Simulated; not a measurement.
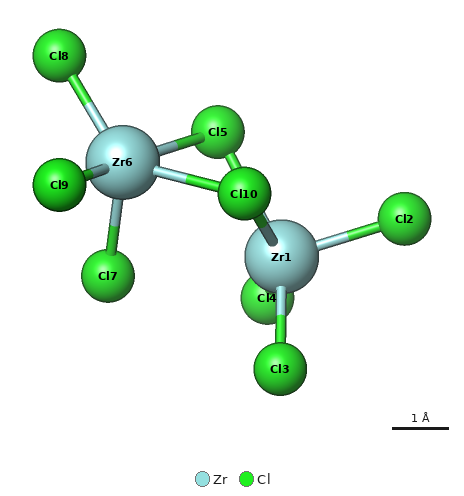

Figure 1. The structure (ball-and-stick view, seen at a tilt; atoms are numbered from 1 in the order of the input). Sticks mark near contacts. Bond lengths as drawn: Cl–Zr 2.32 to 2.78 Å.

## What a change does: single-point calculation on Zr$_{2}$Cl$_{8}$

System: Zr$_{2}$Cl$_{8}$ (Zr2(Cl)8).
Method of the first run: RKS PBE-D4/def2-TZVP.

The geometry comes from this level: r2SCAN-D4/def2-SVP. Text and figures count atoms from 1; the logs count them from 0 in places.

**Input file, the first run**
```yaml
crystal:
  periodic: [false, false, false]
  atoms:
    - {symbol: Zr, position_ang: [-1.086006, -0.498972, -1.246836]}
    - {symbol: Cl, position_ang: [-3.343840, -0.026976, -1.469389]}
    - {symbol: Cl, position_ang: [-0.093435, 0.558831, -3.081793]}
    - {symbol: Cl, position_ang: [-0.928728, -2.736149, -1.869808]}
    - {symbol: Cl, position_ang: [-0.985075, -1.070774, 1.259366]}
    - {symbol: Zr, position_ang: [1.102893, 0.552676, 1.450928]}
    - {symbol: Cl, position_ang: [1.933882, -0.748701, -0.352109]}
    - {symbol: Cl, position_ang: [1.288639, -0.211790, 3.653645]}
    - {symbol: Cl, position_ang: [2.621476, 2.319067, 1.551447]}
    - {symbol: Cl, position_ang: [-0.509816, 1.862767, 0.104560]}
basis:
  gaussian: {orbitals: def2-TZVP, initial_orbitals: start.molden}
hamiltonian: {xc: pbe, dispersion: d4}
scf: {omitted_lower_state_checks: [starts]}
output: {orbitals: {seedname: orbitals}}
```

Command:
```bash
dft run in.yaml --threads 2 --pin off --events-out ev --progress --plain --max-ram 32768MiB --backend cuda --devices 0, --max-vram 18GiB
```

Hardware: 2 CPU threads, shared host.

**Output (the first run)**
```
Functional definition: PBE
  parameter kappa = 0.804
  parameter beta = 0.06672455060314922
  exchange = pbe_x(kappa = kappa, mu = beta*pi^2/3)
  correlation = pbe_c(beta = beta)
these checks for a lower state are left out or cut short: starts
2690 factors; their error is unknown
mean field evaluation 1: about -102722.8962 eV, gradient 2.3e1 eV
mean field evaluation 2: about -102723.2101 eV, gradient 4.3e-1 eV
mean field evaluation 4: about -102723.1999 eV, gradient 5.9e-2 eV
mean field -102723.19987386 eV, -3775.0079670788 hartree, gradient 1.9e-5 eV, S^2 0.000000; 0 other end points of the search recorded, 0 dependent functions left out
reference -102723.19995819 eV, -3775.0079701778 hartree; 80, 80 occupied and 296, 296 virtual orbitals, 2690 factors
Total energy: -102723.95518757 eV, -3775.0357243455 hartree
Checks for a lower state left out: starts
```

The second run used a changed input.

**The two runs side by side**

| quantity | the first run | the second run |
| --- | --- | --- |
| outcome | converged | converged |
| total energy (hartree) | −3775.035724 | −3774.893551 |
| HOMO (eV) | −8.00 | −4.12 |
| LUMO (eV) | −4.35 | −8.11 |
| basis functions | 376 | 376 |
| ⟨S²⟩ | – | 2.002 |
| wall time (shared host) | 11 s | 15 s |

Which change of the input explains these differences?

The change (lines with − go, lines with + come):
```diff
+magnetization: {spin_polarized: true, initial_magnetization: 2}
```

With the same method and basis, the second run lies 89.2 kcal/mol higher. The HOMO goes from −8.00 to −4.12 eV. The LUMO goes from −4.35 to −8.11 eV. Where the LUMO lies below the HOMO, the two belong to different spins, or the levels aren't filled from the bottom.

**Output (the second run)**
```
Functional definition: PBE
  parameter kappa = 0.804
  parameter beta = 0.06672455060314922
  exchange = pbe_x(kappa = kappa, mu = beta*pi^2/3)
  correlation = pbe_c(beta = beta)
these checks for a lower state are left out or cut short: starts
2690 factors; their error is unknown
mean field evaluation 1: about -102718.7619 eV, gradient 1.6e1 eV
mean field evaluation 2: about -102719.1301 eV, gradient 7.1e-1 eV
mean field evaluation 4: about -102719.3226 eV, gradient 3.0e-1 eV
mean field evaluation 8: about -102719.3303 eV, gradient 5.8e-2 eV
mean field evaluation 16: about -102719.3311 eV, gradient 4.2e-4 eV
mean field -102719.33113119 eV, -3774.8657934079 hartree, gradient 2.8e-6 eV, S^2 2.002009; 0 other end points of the search recorded, 0 dependent functions left out
reference -102719.33122141 eV, -3774.8657967235 hartree; 81, 79 occupied and 295, 297 virtual orbitals, 2690 factors
Total energy: -102720.08645079 eV, -3774.8935508913 hartree
Checks for a lower state left out: starts
```

Hardware used for the timed runs behind this: one NVIDIA H100 GPU, with 2 threads of AMD EPYC 7R13. The machines and some GPUs were shared with other jobs. The program was a development build.
